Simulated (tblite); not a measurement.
## Run report: C₃H₆Ge, dissociation calculation

- system: C₃H₆Ge, SMILES C=C=[CH][GeH3]
- method: GFN1-xTB, U-SCC (tblite 0.8.0)

The geometry comes from this level: GFN2-xTB.

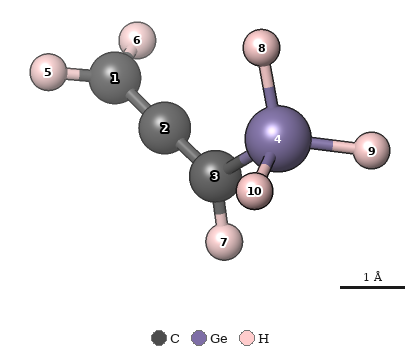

Fig. 1: The structure as given in the input (ball-and-stick view, seen at a tilt; atoms are numbered from 1 in the order of the input). Sticks mark near contacts.

## Input file (calc.py)
```python
# GFN1-xTB bond snapping energies
import json
import numpy as np
from tblite.interface import Calculator
from tblite.interface import symbols_to_numbers

geometry = """
C     -1.027170     1.737450    -0.996760
C     -0.772820     0.539980    -0.575370
C     -0.483360    -0.646350    -0.138520
Ge     1.109980    -1.068350     0.894220
H     -1.602060     2.434420    -0.408330
H     -0.689080     2.084160    -1.960050
H     -1.154720    -1.471730    -0.345870
H      1.960730     0.138560     1.108350
H      1.925190    -2.111930     0.193760
H      0.733310    -1.636210     2.228560
"""
lines = [l.split() for l in geometry.strip().splitlines()]
symbols = [l[0] for l in lines]
numbers = np.array(symbols_to_numbers(symbols))
positions = np.array([l[1:4] for l in lines], float) / 0.52917721

def run(atoms, charge, uhf):
    calculator = Calculator("GFN1-xTB", numbers[atoms], positions[atoms], charge=charge, uhf=uhf)
    calculator.set("verbosity", 0)
    calculator.add("spin-polarization", 1.0)
    return calculator.singlepoint()

res = run(list(range(len(numbers))), 0, 0)
a, b = [0, 1, 2, 3, 5, 6, 7, 8, 9], [4]  # atoms on either side of the bond
channels = [[0, 1, 0, 1], [1, 0, -1, 0]]  # charge and unpaired electrons of a, then of b
print(f"whole molecule: E = {res.get('energy'):.8f} Eh")
print("fragment a:", " ".join(symbols[i] for i in a), "  fragment b:", " ".join(symbols[i] for i in b))
de = []
for qa, na, qb, nb in channels:
    ea, eb = run(a, qa, na).get("energy"), run(b, qb, nb).get("energy")
    de.append(float(ea + eb - res.get("energy")))
    print(f"a({qa:+d}, {na}) + b({qb:+d}, {nb}): E(a) = {ea:.6f}, E(b) = {eb:.6f} Eh, snapping energy {de[-1] * 27.211386:.3f} eV")
out = {k: np.asarray(res.get(k)).tolist() for k in ("energy", "gradient", "charges", "dipole", "orbital-energies", "orbital-occupations")}
out.update(symbols=symbols, positions=(positions * 0.529177210903).tolist(), snap=de)
json.dump(out, open("results.json", "w"))
```

Run on 1 thread of Intel Xeon @ 2.50GHz (Skylake/Cascade Lake), 189 GiB of memory available, shared host.

Launched with:
```bash
python calc.py
```

## The program's output
```
whole molecule: E = -11.15808309 Eh
fragment a: C C C Ge H H H H H   fragment b: H
a(+0, 1) + b(+0, 1): E(a) = -10.542469, E(b) = -0.437242 Eh, snapping energy 4.854 eV
a(+1, 0) + b(-1, 0): E(a) = -10.021220, E(b) = -0.567809 Eh, snapping energy 15.485 eV
```

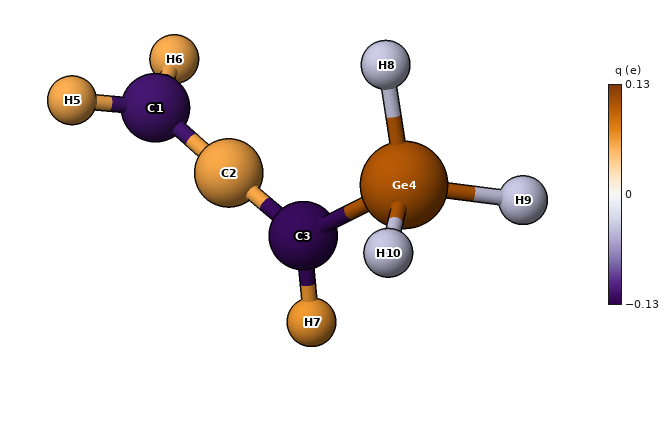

Fig. 2: Mulliken charges, as the colour of each atom (ball-and-stick view, seen at a tilt; atoms are numbered from 1 in the order of the input). By element: C −0.12 to +0.06, Ge +0.10 and H −0.04 to +0.07 e.

## Key numbers

| quantity | value |
| --- | --- |
| outcome | converged |
| total energy | −11.158083 hartree |
| basis functions | 33 |
| largest force | 0.662 eV/Å |
| HOMO | −11.80 eV |
| LUMO | −7.08 eV |
| dipole moment | 1.27 D |
| peak memory | 0.069 GiB |

Cost: the tblite run behind this (10 atoms in its input) took 0.45 s of wall time on one thread of Intel Xeon at 2.5 GHz (Skylake/Cascade Lake). The machine was shared with other jobs, which can slow a run.
